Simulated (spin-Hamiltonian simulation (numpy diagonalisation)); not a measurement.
# Two EPR spectra of trapped hydrogen

Both are simulated powder spectra of a trapped hydrogen atom at 9.6 GHz, from spin Hamiltonians that differ in one respect. Spectrum 1 has spin S = 1/2; g = 2.0029; A(¹H) = 1380 MHz.

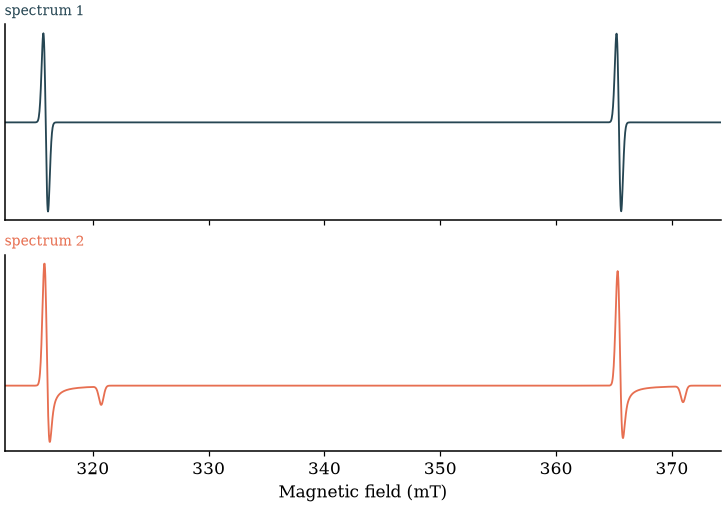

**Which parameter differs in spectrum 2?**

g along z went from 2.0029 to 1.9729. The spectrum alone wouldn't tell which axis was changed, because in spectrum 1 x and y have the same parameters as z. For crystallites with that axis along the field, this moves the resonance from 342.5 to 347.7 mT (hyperfine splitting left out). Signals of the other axes stay where they were.
